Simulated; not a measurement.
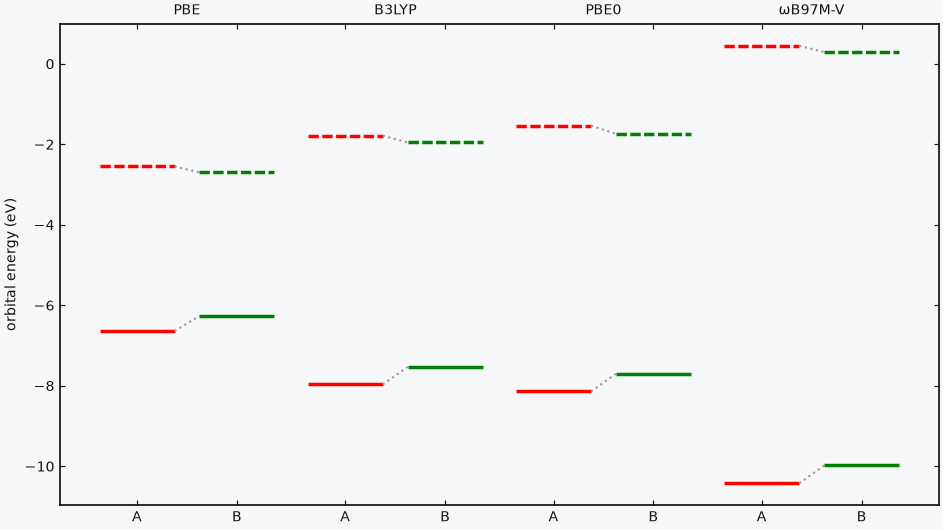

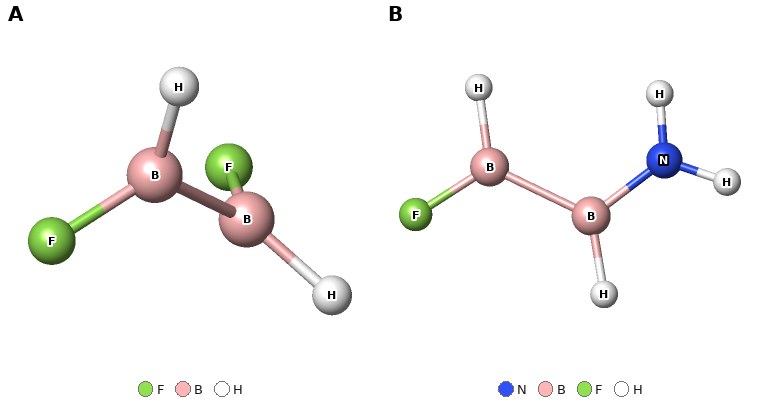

One change: A, B₂H₂F₂ (SMILES FBBF), becomes B, B₂NH₄F (SMILES NBBF). F on B is replaced by NH₂. HOMO (solid) and LUMO (dashed) computed in def2-TZVPP at PBE0-D4/def2-TZVP geometries, both minima by their frequencies, gas phase. Empty levels above zero depend strongly on the basis.

What does the change do to HOMO and LUMO?

PBE: the HOMO rises by 0.37 eV, the LUMO falls by 0.15 eV, and the separation goes from 4.09 to 3.57 eV. B3LYP: the HOMO rises by 0.44 eV, the LUMO falls by 0.17 eV, and the separation goes from 6.18 to 5.58 eV. PBE0: the HOMO rises by 0.44 eV, the LUMO falls by 0.20 eV, and the separation goes from 6.61 to 5.96 eV. ωB97M-V: the HOMO rises by 0.45 eV, the LUMO falls by 0.15 eV, and the separation goes from 10.87 to 10.28 eV.

Do the functionals agree on the effect?

They agree on the direction for both levels; the HOMO shift lies between 0.37 and 0.45 eV and the LUMO shift between −0.20 and −0.15 eV, while the separations themselves differ by up to 6.8 eV between functionals.

Known limits of this run: one conformer of each flexible molecule.
